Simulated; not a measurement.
C3H10BNSi: several calculations on one system

### Relaxation

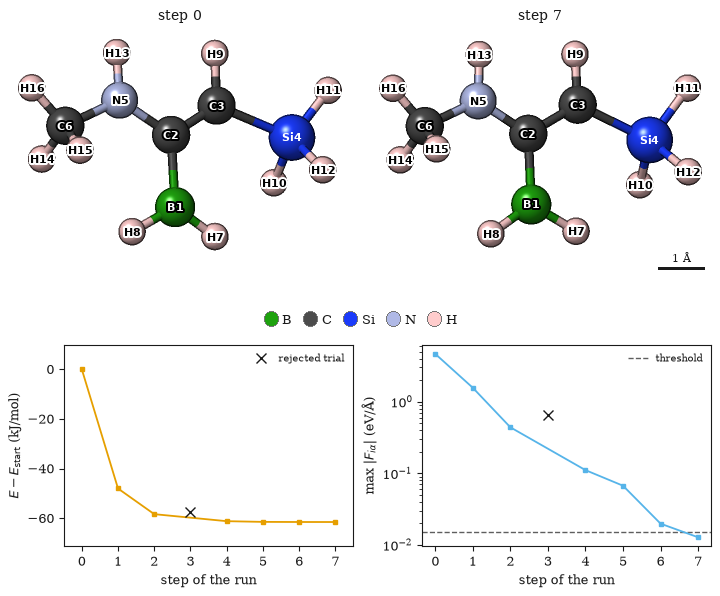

First and last geometry of a relaxation of C$_{3}$H$_{10}$BNSi, with the history of the run. The picture is a ball-and-stick view, seen at a tilt.

The run was meant to prepare an end point of a later path (torsion) calculation, from a guessed geometry; whether the relaxed structure still is that end point isn't judged here.

These are results of RKS PBE/6-31G* in the program, not measurements.

The input:
```yaml
crystal:
  periodic: [false, false, false]
  atoms:
    - { symbol: B, position_ang: [-0.723, -1.1363, -0.667] }
    - { symbol: C, position_ang: [-0.0352, 0.0889, 0.079] }
    - { symbol: C, position_ang: [1.2568, 0.3128, -0.0778] }
    - { symbol: Si, position_ang: [2.5348, -0.6594, -1.126] }
    - { symbol: "N", position_ang: [-0.7742, 0.9605, 0.9346] }
    - { symbol: C, position_ang: [-2.2102, 0.8605, 1.1981] }
    - { symbol: H, position_ang: [-0.1673, -1.8244, -1.3957] }
    - { symbol: H, position_ang: [-1.8915, -1.2541, -0.5493] }
    - { symbol: H, position_ang: [1.7532, 1.1477, 0.5163] }
    - { symbol: H, position_ang: [2.0281, -0.6033, -2.502] }
    - { symbol: H, position_ang: [3.8044, -0.1084, -0.9823] }
    - { symbol: H, position_ang: [2.4902, -2.0624, -0.6569] }
    - { symbol: H, position_ang: [-0.3253, 1.7694, 1.4299] }
    - { symbol: H, position_ang: [-2.7958, 0.9761, 0.2658] }
    - { symbol: H, position_ang: [-2.4343, -0.1606, 1.654] }
    - { symbol: H, position_ang: [-2.5337, 1.6703, 1.9236] }
basis:
  gaussian: { orbitals: "6-31G*" }
hamiltonian:
  xc: pbe
relax:
  f_tol: 0.015
  max_steps: 40
output:
  orbitals: {}
```

Command:
```bash
dft run input.yaml --threads 2 --pin off --max-ram 3072MiB --backend cpu --events-out ev --progress --plain --runs-dir out
```

> Did the run converge, and what did it change?

It converged. Over 6 accepted moves (7 points after the start) the energy falls by 61.5 kJ/mol. Largest force component: 4.6 eV/Å at the start, 0.013 eV/Å at the end. The line search rejected the trial step at point 3 of the run, counted from 0. H10 moves most after the best rigid fit: 0.16 Å. By element the largest moves are H 0.16 Å, B 0.10 Å, Si 0.08 Å, C 0.07 Å, N 0.04 Å. Near-neighbour distances that change, for instance: Si4–H11 1.391 → 1.504 Å, C2–C3 1.321 → 1.389 Å, B1–H7 1.146 → 1.205 Å, C2–N5 1.428 → 1.378 Å. Among the angles between lasting bonds that change: C3–Si4–H10 105.3° → 114.4°, C3–Si4–H12 106.7° → 114.4°, H10–Si4–H11 113.4° → 107.0°. Cost: 26 s on 2 threads of Arm Neoverse V2, with other jobs on the host, peak memory 0.16 GiB.

### Relaxation

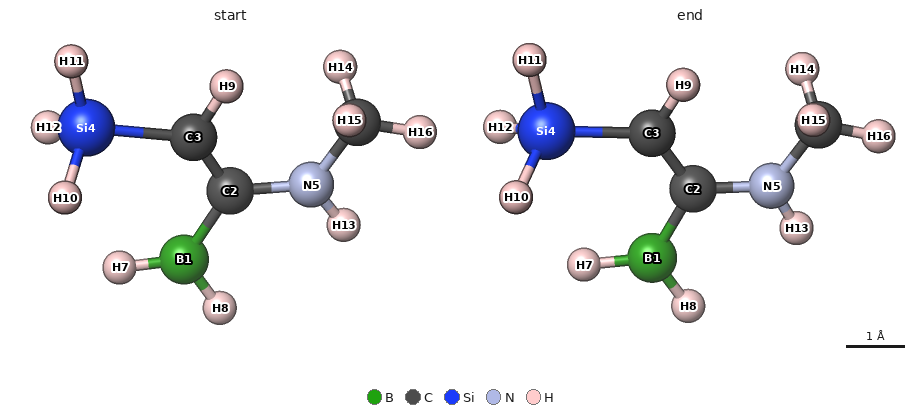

The structure of C$_{3}$H$_{10}$BNSi before (left) and after (right) a relaxation, at one scale.

The picture is a ball-and-stick view, seen from a free direction.

The run was meant to prepare an end point of a later path (torsion) calculation, from a guessed geometry; whether the relaxed structure still is that end point isn't judged here.

All numbers below come from an electronic-structure code, RKS PBE/6-31G*. (no spin polarisation; force threshold 0.015 eV/Å; at most 40 steps)

**Describe what moved and what it gained.**

Over 7 geometry steps the energy falls by 15.7 kcal/mol. The largest force component goes from 4.8 to 0.0051 eV/Å. The atom that moves furthest after the best rigid fit is an H atom (0.16 Å). By element the largest moves are H 0.16 Å, B 0.15 Å, C 0.08 Å, Si 0.07 Å, N 0.02 Å. Among the contacts that change: H–Si 1.391 → 1.504 Å, C–C 1.321 → 1.388 Å, B–H 1.146 → 1.204 Å, C–Si 1.918 → 1.869 Å. Bond angles that change, for instance: C–Si–H 105.3° → 114.3°, C–Si–H 106.7° → 114.4°, H–Si–H 113.4° → 107.0°.

### Path

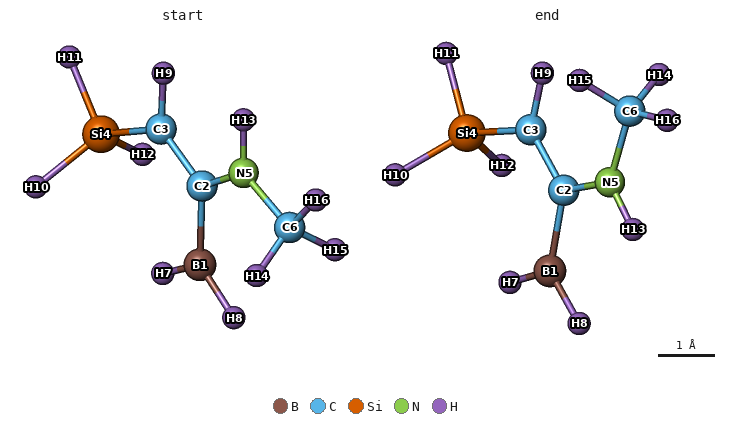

The two relaxed end points of a path for C3H10BNSi. A ball-and-stick model, seen from a free direction.

All numbers below come from RKS PBE/6-31G* in the program.

The input:
```yaml
crystal:
  periodic: [false, false, false]
  atoms:
    - { symbol: B, position_ang: [-0.764632, -1.04514, -0.641726] }
    - { symbol: C, position_ang: [-0.082041, 0.128139, 0.110945] }
    - { symbol: C, position_ang: [1.283926, 0.310068, -0.062194] }
    - { symbol: Si, position_ang: [2.456745, -0.690647, -1.12168] }
    - { symbol: "N", position_ang: [-0.809111, 0.964242, 0.930871] }
    - { symbol: C, position_ang: [-2.228461, 0.852907, 1.209664] }
    - { symbol: H, position_ang: [-0.087202, -1.747261, -1.348285] }
    - { symbol: H, position_ang: [-1.942039, -1.286754, -0.551523] }
    - { symbol: H, position_ang: [1.7563, 1.147016, 0.483526] }
    - { symbol: H, position_ang: [2.140647, -0.666364, -2.591222] }
    - { symbol: H, position_ang: [3.814455, -0.066016, -0.952865] }
    - { symbol: H, position_ang: [2.582951, -2.133165, -0.717609] }
    - { symbol: H, position_ang: [-0.30081, 1.704052, 1.411348] }
    - { symbol: H, position_ang: [-2.843148, 0.955142, 0.295555] }
    - { symbol: H, position_ang: [-2.489473, -0.110051, 1.687993] }
    - { symbol: H, position_ang: [-2.511108, 1.66113, 1.901502] }
basis:
  gaussian: { orbitals: "6-31G*" }
hamiltonian:
  xc: pbe
neb:
  order_check: false
  images: 9
  f_tol: 0.05
  max_iterations: 60
  initial_path: idpp
  final_atoms:
    - { symbol: B, position_ang: [-0.82636286, -1.49063915, -0.99156353] }
    - { symbol: C, position_ang: [-0.47834412, -0.2710356, -0.10869233] }
    - { symbol: C, position_ang: [0.82591691, 0.19759375, -0.03112843] }
    - { symbol: Si, position_ang: [2.31721585, -0.48857359, -0.92510221] }
    - { symbol: "N", position_ang: [-1.5206884, 0.31203656, 0.58418788] }
    - { symbol: C, position_ang: [-1.37218107, 1.44201552, 1.47027332] }
    - { symbol: H, position_ang: [0.02860632, -2.04760907, -1.62997984] }
    - { symbol: H, position_ang: [-1.96352818, -1.90098107, -1.04879186] }
    - { symbol: H, position_ang: [1.03327985, 1.06454155, 0.61440683] }
    - { symbol: H, position_ang: [2.22485317, -0.42263842, -2.42495677] }
    - { symbol: H, position_ang: [3.49246463, 0.3573583, -0.51934589] }
    - { symbol: H, position_ang: [2.65475101, -1.91017664, -0.56809695] }
    - { symbol: H, position_ang: [-2.43638807, -0.11570272, 0.49050944] }
    - { symbol: H, position_ang: [-0.67696177, 1.21841468, 2.30523872] }
    - { symbol: H, position_ang: [-0.97336866, 2.32606198, 0.93316016] }
    - { symbol: H, position_ang: [-2.35226562, 1.70663193, 1.89418145] }
```

Launched with:
```bash
dft run input.yaml --threads 2 --pin off --max-ram 3072MiB --backend cpu --events-out ev --progress --plain --runs-dir out
```

> What barrier does the band find between them, and by what path?

The energy climbs by 10.4 kcal/mol to image 5 and then falls by 13.5 kcal/mol, so the end point sits at −3.2 kcal/mol. The motion is a rotation about the C2–N5 bond by about 180°. No bond forms or breaks between the ends. Among the angles between lasting bonds that change up to the highest image: C2–N5–C6 125.7° → 112.6°, C2–N5–H13 117.3° → 107.7°. The band converged in 21 iterations. The largest component of the band force went from 1.9 to 0.044 eV/Å. The climbing image converged on the top of the path. Its vibrational analysis gives one imaginary mode (100i cm⁻¹), as a transition state must have.

Energies of the converged images:

```
image  path (Å)  E (kcal/mol)
    0      0.00           0.0
    1      0.83          -0.1
    2      1.65           0.0
    3      2.48           1.4
    4      3.31           8.4
    5      4.14          10.4
    6      5.20           9.3
    7      6.27           5.7
    8      7.33           0.8
    9      8.40          -2.5
   10      9.46          -3.2
```

The geometry at the top of the path:

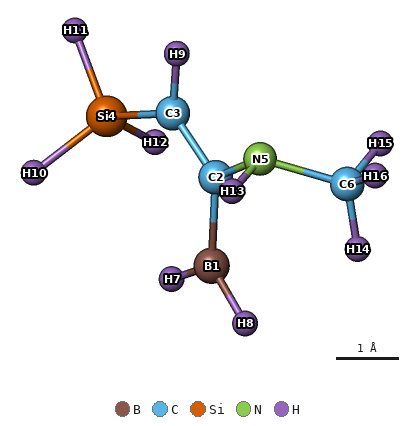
